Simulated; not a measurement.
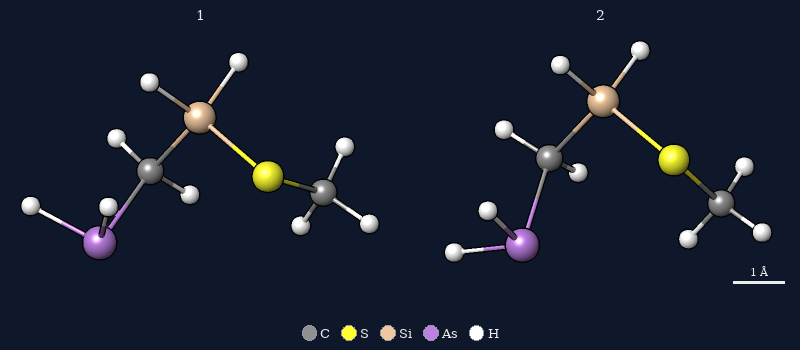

Two geometries of C2H9AsSSi, drawn at one scale. One is the start of a relaxation, the other its converged end. The picture is a ball-and-stick view, seen face on.

These are results of RKS B3LYP-D4/def2-SVP, not measurements. Set-up: no spin polarisation; force threshold 0.015 eV/Å; at most 40 steps.

Question: Which of the two is the end point?

Answer: Structure 2 is the relaxed one. The run was meant to prepare an end point of a later path (inversion) calculation, from a guessed geometry; whether the relaxed structure still is that end point isn't judged here. After 19 accepted moves (20 points after the start) the energy has fallen by 11.8 kcal/mol. The largest force component goes from 3.3 to 0.013 eV/Å. The line search rejected the trial step at point 12 of the run, counted from 0. The largest move after the best rigid fit is that of an H atom, 1.10 Å. By element the largest moves are H 1.10 Å, As 0.46 Å, S 0.34 Å, Si 0.33 Å, C 0.27 Å. Among the contacts that change: As–H 1.618 → 1.531 Å, C–H 1.183 → 1.102 Å, C–S 1.766 → 1.840 Å, As–C 1.935 → 2.006 Å. Among the angles between lasting bonds that change: C–S–Si 92.7° → 100.0°, C–Si–H 114.1° → 109.7°, H–C–H 104.3° → 108.6°. Among other motions, groups turn about As–C by about 45°.

Run time: a run of the B3LYP-D4/def2-SVP relaxation behind this (14 atoms in its input) took 1.7 min on 2 threads of Arm Neoverse V2, with a peak memory of 0.4 GiB. Launch command: `dft run input.yaml --threads 2 --pin off --max-ram 3072MiB --backend cpu --events-out ev --progress --plain --runs-dir out`. The host was shared with other jobs. The program was a development build.
